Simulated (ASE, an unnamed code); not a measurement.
# A ladder of settings on 1/2<111> screw dislocation dipole in Li (120 atoms), part 2 of 2

One fixed geometry of 1/2<111> screw dislocation dipole in Li (120 atoms) is solved on a ladder of settings.

unnamed code; Kohn-Sham DFT, PBE, PAW (set soft_2), plane waves.

The cell: 120 Li. The cell is under 6 Å thick along one periodic direction. The host structure and its lattice constant were typed by rule, without a check against the phase diagram.

So far. Step 3 (Functional PBE0 (Γ alone)): Forces differ from the reference by 6.7 meV/Å r.m.s.; the pressure by -2.6 GPa. It took 62 min and 85 cycles; the reference's time can't be set against it, since the two runs asked for unlike analyses. Against the run at Γ alone with the reference's functional, forces differ by 4.0 meV/Å r.m.s., and the level spacing by +0.14 eV.

In doubt: the hybrid run may have settled on a false gap or state (step 3), so the values of those runs are not to be relied on; a hybrid run on one k-point (step 3), which bears on gaps, levels and energies.

### 4. Γ point alone

Dropping to Γ tests how far the cell itself samples the zone.

This step: Kohn-Sham DFT, PBE, PAW (set soft_2), plane waves (unnamed code).

input.yaml

```yaml
crystal:
  lattice:
    - [34.39084, 0.0, 0.0]
    - [0.0, 24.81945, -1.51985]
    - [0.0, 0.0, 3.03975]
  atoms:
    [... the 120 atom lines of step 2 ...]
kpoints:
  mp_grid: { grid: [1, 1, 1] }
hamiltonian:
  xc: pbe
scf:
  occupations: { method: fermi_dirac, width: 0.1 }
output:
  forces: true
  stress: true
  populations: true
  dos:
    method: { smearing: { sigma: 0.15 } }
    de: 0.1
    projected: { site_lists: { Li: [Li] } }
  eigenvalues: true
```

Started as:

```console
dft run input.yaml --threads 4 --pin off --max-ram 8192MiB --backend cpu --events-out ev --progress --plain --runs-dir out
```

Numbers of over 12 decimals in the logs are rounded to 6 here.

The program printed:

```text
[...]
Crystal: 120 atoms, lattice volume = 2594.614 Å³
Basis set: ecut = 420 eV, 50437 PW (Γ), exchange–correlation on 480×360×48 points (8 copies of the dense FFT grid, shifted against one another)
Bands: 300, of which v1, the nominal top of the filled ones, is band 180 counted from 1 (179 counted from 0)
Symmetry: 1 space group operations
[...]
k-points: 1
[...]
SCF iter   1: F=—  HF=-24665.922394 eV  |F-HF|=—  |Δ(HF+E_count)|=         —  Δρ=2.93e-3  dr2=2.82e-1  ethr=1.77e-3  ⟨swp⟩=8.0  Hψ=1545  notcnv=0  defer=54
[...]
SCF iter   7: F=-24665.981514 eV  HF=-24665.981514 eV  |F-HF|=3.92e-9  |Δ(HF+E_count)|=   5.37e-8  Δρ=4.54e-7  dr2=1.28e-8  ethr=2.78e-11  ⟨swp⟩=14.0  Hψ=1640  notcnv=0
SCF 1 converged in 7 iterations: F = -24665.981514 eV  dr2 = 1.28e-8
[...]
SCF converged after 7 iterations
Free energy (F): -24665.981514 eV
[...]
Internal energy: -24664.281242 eV  (E = F + TS)
E sigma→0 (E₀):  -24665.131378 eV
Entropy (-TS):   -1.700272 eV (-14.169 meV/atom)
Fermi energy:    -0.143976 eV
[...]
--- Forces (eV/Å), atoms counted from 1 ---
  atom   1  Li    -0.06204767     0.02759890    -0.00959515
  atom   2  Li     0.04048315    -0.03049398     0.02048041
  atom   3  Li    -0.07303279     0.01037069     0.00190063
  atom   4  Li     0.03581515    -0.04375305     0.01525763
  atom   5  Li    -0.00829637     0.01699391    -0.01642183
  atom   6  Li     0.03981523     0.00457406    -0.00323194
  atom   7  Li    -0.01336592    -0.00563060     0.00856841
  atom   8  Li    -0.05318072    -0.00878606     0.01272602
  atom   9  Li    -0.01063050     0.00609103    -0.00504100
  atom  10  Li     0.04426571     0.02615090    -0.00576848
  atom  11  Li     0.01521767     0.04790153     0.00690469
  atom  12  Li     0.01438480     0.02403839    -0.00367603
  atom  13  Li     0.03362686     0.01335763    -0.00760100
  atom  14  Li    -0.03835210     0.00591208     0.00357738
[...]
atom 119  Li     0.02373381     0.01029215    -0.00064986
  atom 120  Li    -0.01217848     0.00120461    -0.00256836
  max |Σ_I F_I| component: 2.04e-6 eV/Å
--- Stress (GPa, compression-positive) ---
        0.287081       0.002694       0.025471
        0.002694      -0.401413       0.004400
        0.025471       0.004400     -10.592574
  P = ⅓ Tr σ = -3.5690 GPa (-35.690 kbar)
--- Band table (eV) ---
[...]
--- Löwdin populations: 120 sites ---
  site symbol       q [e]
     0     Li      2.9748
     1     Li      2.9729
     2     Li      2.9745
[...]
119     Li      2.9782
  spilling = 0.008782 (of n_electrons = 360.000000)
```

Elapsed: 60 s, on 4 threads of Arm Neoverse N1, shared host; peak memory 2.3 GiB.

Forces differ from the reference by 5.6 meV/Å r.m.s.; the energy by -860 meV/atom and the pressure by -2.8 GPa. The setting is coarser than the default on purpose.

### 5. Cutoff 250 eV

A lower cutoff means fewer plane waves; the question is what that does to the forces. It goes from 420 to 250 eV.

input.yaml, the sections that differ from step 4:

```yaml
kpoints:
  mp_grid: { grid: [1, 1, 7] }
output:
  forces: true
  stress: true
  populations: intrinsic
  dos:
    method: { smearing: { sigma: 0.15 } }
    de: 0.1
    projected: { site_lists: { Li: [Li] } }
  eigenvalues: true
basis:
  ecutwfc: "250 eV"
# crystal, hamiltonian, scf: as in step 4
```

The program printed:

```text
Warning: basis.ecutwfc = 250 eV is below the records' recommended 420 eV, and the density's cutoff is lower with it unless basis.ecutrho_ratio is high enough to keep the records' density cutoff: compare with a run at a higher cutoff
Engine: dft, aarch64-unknown-linux-gnu
Pseudopotentials: kind: paw
Pseudopotential: Li, paw, valence charge 3, recommended cutoff 420 eV (normal), Li.paw
Functional definition: PBE
  parameter kappa = 0.804
  parameter beta = 0.066725
  exchange = pbe_x(kappa = kappa, mu = beta*pi^2/3)
  correlation = pbe_c(beta = beta)
Crystal: 120 atoms, lattice volume = 2594.614 Å³
Basis set: ecut = 250 eV, 23065 PW (Γ), exchange–correlation on 360×270×32 points (8 copies of the dense FFT grid, shifted against one another)
Bands: 300, of which v1, the nominal top of the filled ones, is band 180 counted from 1 (179 counted from 0)
Symmetry: 1 space group operations
Space group: P1 (ITA 1), of the structure as read, at distance tolerance 1.4e-4 Å
k-points: 4 of 7 (time reversal used)
Non-local potential: Li, projectors of the file, l = 0: 3, l = 1: 2, l = 2: 1
PAW form: soft (Blöchl's): semilocal exchange-correlation on the pseudo side does not see the compensation charge
PAW one-centre angular grid: Li, 110 points (default); XC on 64 Gauss nodes
Initial density: superposition of atomic densities (neutral atoms: chi_scale 0, normalization atom), corrected by the library's trained network
Initial wavefunctions: pseudopotential atomic-orbital guess
Functional: x = pbe(κ = 0.804, μ = 0.219515), c = pbe(β = 0.066725)
```

It took 92 s on 4 threads; peak memory 5.1 GiB.

The run was cut off at its time limit.

The session had allowed this step about 92 s.

Runs without a result: cutoff 250 eV (cut at the time limit).

### 6. The ladder side by side

Differences are against the plane-wave reference (Kohn-Sham DFT, PBE, PAW (set soft_2), plane waves), whose r.m.s. force component is 0.0265 eV/Å. Energies are set beside the reference only for runs with its functional, potentials and electron count. Times are for 4 threads of Arm Neoverse N1, shared host. The reference's time includes grids, which some other runs skip.

| run | Δ force, r.m.s. (meV/Å) | Δ energy (meV/atom) | Δ pressure (GPa) | cycles | time | host memory (GiB) |
| --- | --- | --- | --- | --- | --- | --- |
| reference | - | - | - | 7 | 10 min | 5.8 |
| functional PBE0 (Γ alone) | 6.72 | - | -2.64 | 85 | 62 min | 6.8 |
| Γ point alone | 5.58 | -860 | -2.76 | 7 | 60 s | 2.3 |

### 7. The reference in detail

The comparisons rest on this run, so its electronic structure is set out here.

Length of the force by element:

| element | coordination | atoms | mean length of the force (eV/Å) | spread | least | most |
| --- | --- | --- | --- | --- | --- | --- |
| Li | all | 120 | 0.04 | 0.0224 | 0.0028 | 0.156 |

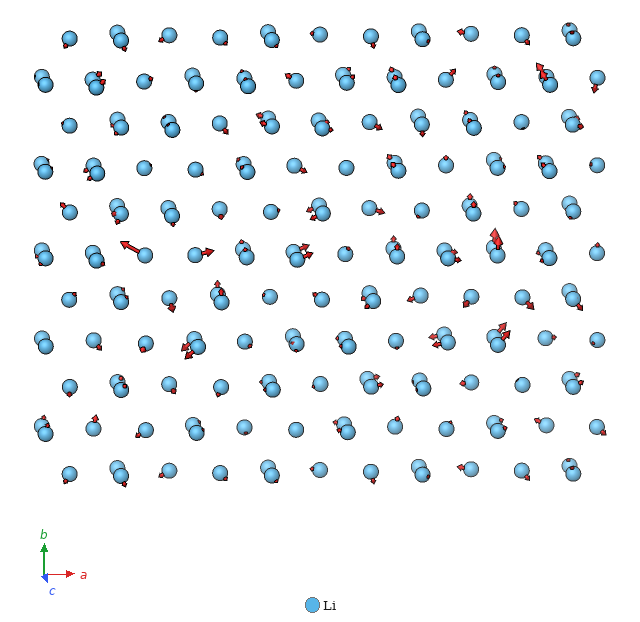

Forces as arrows; the longest in the cell is 0.156 eV/Å. Drawn is a slice 4 Å thick, seen along the normal of the ab plane.

The mean of these charges, 0.090 e, is only the charge that the projection spills.

Löwdin charges by element (they lack the spilled electrons, 0.090 e an atom on average):

| element | coordination | atoms | mean charge (e) | spread | least | most |
| --- | --- | --- | --- | --- | --- | --- |
| Li | all | 120 | 0.0899 | 0.0039 | 0.0814 | 0.105 |

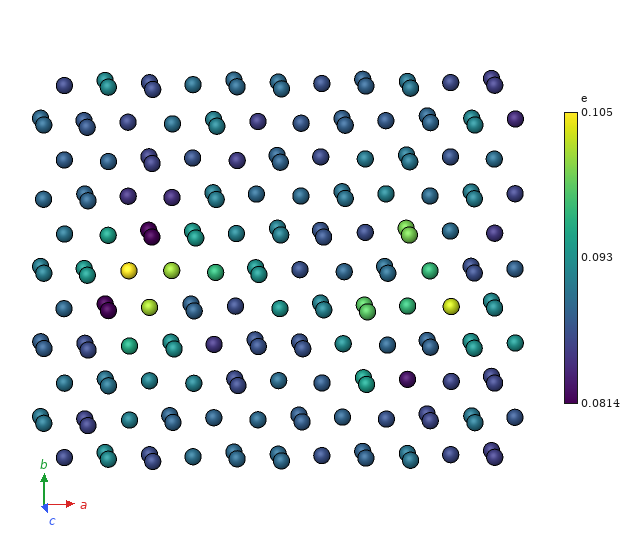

Atoms coloured by Löwdin charge. Drawn is a slice 4 Å thick, seen along the normal of the ab plane.

States in the cell by windows of 1 eV, zero at the Fermi level; the larger projections on atomic orbitals stand beside the total:

| from (eV) | to (eV) | total | Li s |
| --- | --- | --- | --- |
| -10 | -4 | 0.0 | 0.0 |
| -4 | -3 | 5.6 | 5.6 |
| -3 | -2 | 26.6 | 26.3 |
| -2 | -1 | 34.0 | 32.7 |
| -1 | 0 | 52.2 | 44.0 |
| 0 | 1 | 61.4 | 28.9 |
| 1 | 2 | 38.7 | 10.2 |
| 2 | 3 | 24.3 | 4.5 |

The curve was stored every 0.100 eV, coarse against its broadening of 0.08 eV, so these counts are rough.

The stored curve holds about 118 of the 360 electrons; the rest, give or take the few that broadening carries across the Fermi level, lie in deeper levels below its range.

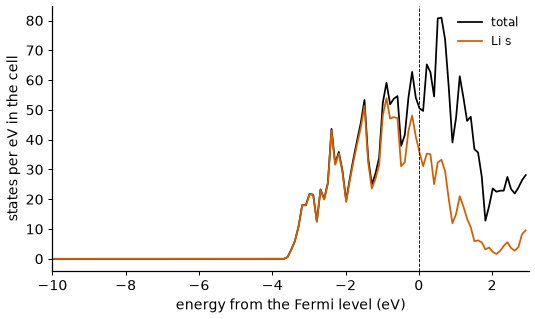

Total and projected density of states, with the broadening of the input.

The levels nearest the highest filled one (over half full), pooled over k-points and spins:

| level less the highest filled one (eV) | occupation |
| --- | --- |
| -0.0755 | 1.44 |
| -0.0397 | 1.29 |
| -0.0173 | 1.18 |
| -0.0129 | 1.16 |
| -0.0076 | 1.14 |
| 0 | 1.10 |
| 0.0225 | 0.986 |
| 0.027 | 0.964 |
| 0.0356 | 0.921 |
| 0.0455 | 0.872 |
| 0.0547 | 0.827 |
| 0.0658 | 0.774 |

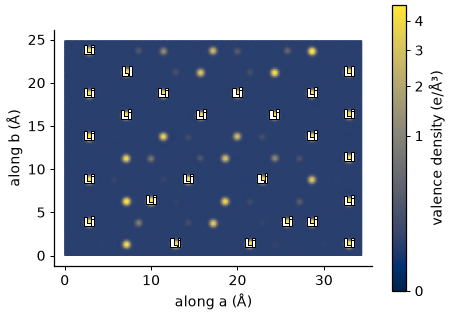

Valence density in the ab plane at fractional z = 0.474, with atoms of Li within 0.2 Å of it. It is the smooth field of the valence electrons, not physical close to the nuclei. The map starts off the cell's origin, so that atoms lie inside it. The colour scale is stretched toward low values.

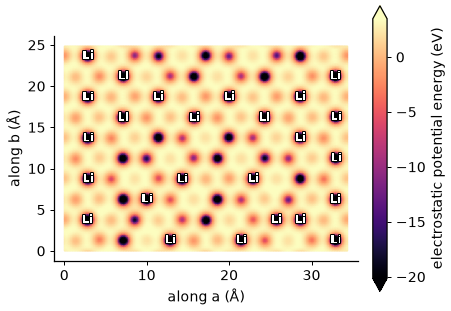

Electrostatic potential energy in the ab plane at fractional z = 0.474, with atoms of Li within 0.2 Å of it. With pseudopotentials it is smooth inside the atoms' cores, unlike the true potential. The map starts off the cell's origin, so that atoms lie inside it.

Löwdin charges run from +0.08 to +0.10 e, about a mean that is the spilled charge alone. Among metals such projection charges depend strongly on the orbitals used and are no measure of ionicity.

### 8. Distances and neighbours

These statistics describe the geometry on which the runs were made.

Density 0.533 g/cm³, 21.62 Å³ an atom.

Pair distribution function in bins of 0.2 Å:

| r (Å) | total |
| --- | --- |
| 2.80 | 0.09 |
| 3.00 | 6.49 |
| 3.20 | 0.95 |
| 3.40 | 1.90 |
| 3.60 | 2.06 |
| 3.80 | 0.12 |
| 4.00 | 0.05 |
| 4.20 | 0.01 |
| 4.40 | 0.02 |
| 4.60 | 0.07 |
| 4.80 | 0.63 |
| 5.00 | 3.13 |
| 5.20 | 0.33 |
| 5.40 | 0.10 |
| 5.60 | 0.88 |
| 5.80 | 3.73 |
| 6.00 | 2.42 |
| 6.20 | 0.71 |
| 6.40 | 0.08 |
| 6.60 | 0.08 |
| 6.80 | 0.24 |
| 7.00 | 0.52 |
| 7.20 | 0.29 |
| 7.40 | 0.39 |
| 7.60 | 2.59 |
| 7.80 | 2.46 |

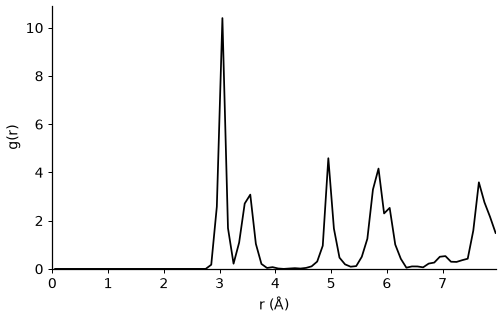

Pair distribution functions.

Local excerpt of 11 atoms (numbers count through the whole input) about Li94, which bears the longest force; x, y, z are measured from there.

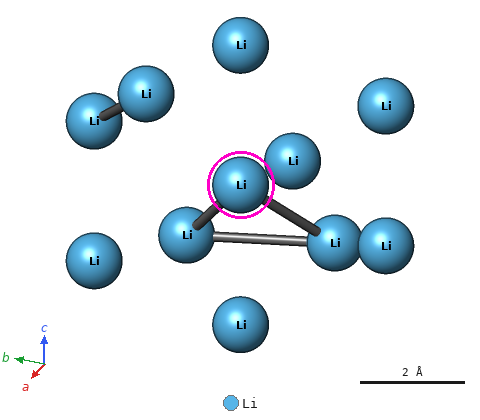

The atoms of the table, within 3.3 Å (arrows a, b, c point along x, y, z); some may hide others; the central atom is ringed.

| atom | x | y | z | distance (Å) | Löwdin charge (e) | Fx | Fy | Fz (eV/Å) |
| --- | --- | --- | --- | --- | --- | --- | --- | --- |
| Li94 | 0.00 | 0.00 | 0.00 | 0.00 | 0.10 | -0.136 | 0.076 | -0.011 |
| Li95 | 2.84 | 0.03 | 0.25 | 2.85 | 0.10 | 0.091 | 0.025 | 0.020 |
| Li71 | 1.40 | -2.49 | -0.15 | 2.86 | 0.10 | 0.019 | -0.068 | -0.020 |
| Li111 | -1.45 | 2.52 | 0.84 | 3.03 | 0.09 | -0.017 | -0.035 | 0.015 |
| Li94 | 0.00 | 0.00 | -3.04 | 3.04 | 0.10 | -0.136 | 0.076 | -0.011 |
| Li94 | 0.00 | 0.00 | 3.04 | 3.04 | 0.10 | -0.136 | 0.076 | -0.011 |
| Li93 | -2.92 | 0.04 | -0.87 | 3.05 | 0.09 | 0.026 | -0.016 | -0.011 |
| Li90 | 1.41 | 2.50 | -1.44 | 3.21 | 0.08 | 0.004 | -0.034 | 0.007 |
| Li98 | -1.46 | -2.46 | 1.47 | 3.21 | 0.08 | 0.019 | 0.017 | 0.004 |
| Li98 | -1.46 | -2.46 | -1.57 | 3.26 | 0.08 | 0.019 | 0.017 | 0.004 |
| Li90 | 1.41 | 2.50 | 1.60 | 3.29 | 0.08 | 0.004 | -0.034 | 0.007 |

### 9. What came out

```json
{
  "free energy per atom": "-204.6903 eV/atom",
  "density": "0.533 g/cm³",
  "pressure": "-0.8073 GPa",
  "r.m.s. force component": "0.02645 eV/Å",
  "wall time of the 4 DFT runs": "75 min"
}
```

The setting Γ point alone changes forces by 5.6 meV/Å r.m.s.

94 levels are partly filled, by over 2 % (on the run's k-points), as in a metal.

[Logs are printed without paths, hosts, clocks, repeated set-up lines and the standing remarks that a program may print on its own settings, such as how far it seeks lower states.]

[Hosts, paths, dates, database ids (printed as entryN), source tags and the programs' standing remarks are cut or masked in the printed files.]
